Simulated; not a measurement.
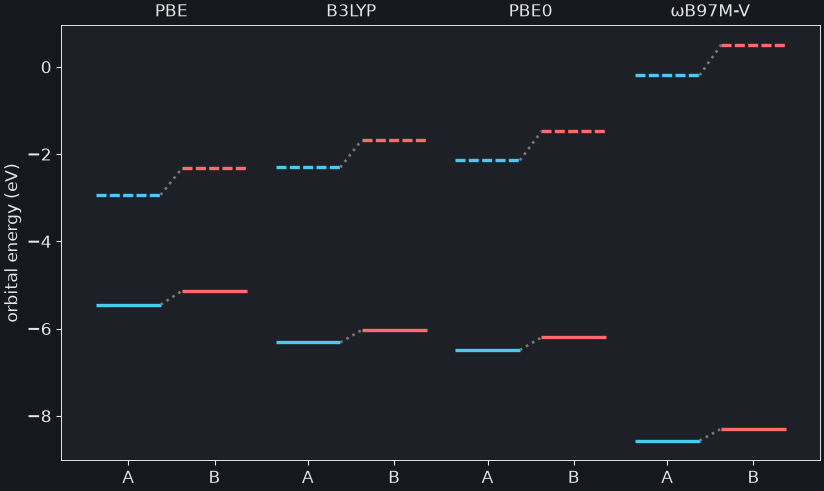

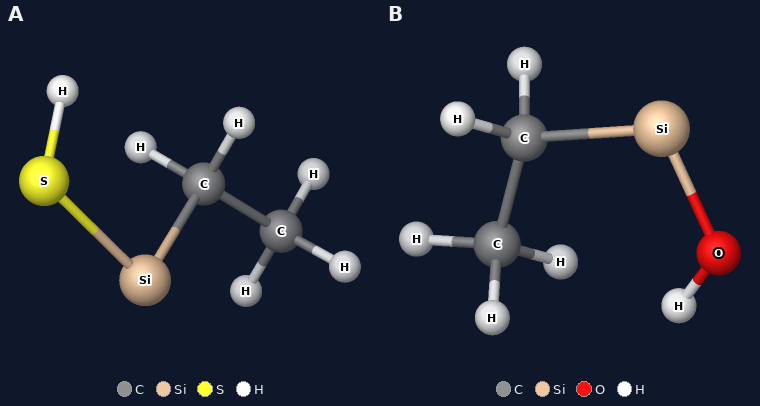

One change: A, C₂H₆SSi (SMILES CC[Si]S), becomes B, C₂H₆OSi (SMILES CC[Si]O). SH on Si is replaced by OH. HOMO (solid) and LUMO (dashed) computed in def2-TZVPP at PBE0-D4/def2-TZVP geometries, both minima by their frequencies, gas phase. Empty levels above zero depend strongly on the basis.

> What does the change do to HOMO and LUMO?

PBE: the HOMO rises by 0.32 eV, the LUMO rises by 0.62 eV, and the separation goes from 2.52 to 2.81 eV. B3LYP: the HOMO rises by 0.28 eV, the LUMO rises by 0.63 eV, and the separation goes from 4.01 to 4.36 eV. PBE0: the HOMO rises by 0.29 eV, the LUMO rises by 0.66 eV, and the separation goes from 4.35 to 4.72 eV. ωB97M-V: the HOMO rises by 0.27 eV, the LUMO rises by 0.70 eV, and the separation goes from 8.37 to 8.80 eV.

> Do the functionals agree on the effect?

They agree on the direction for both levels; the HOMO shift lies between 0.27 and 0.32 eV and the LUMO shift between 0.62 and 0.70 eV, while the separations themselves differ by up to 6.0 eV between functionals.

Note: one conformer of each flexible molecule.
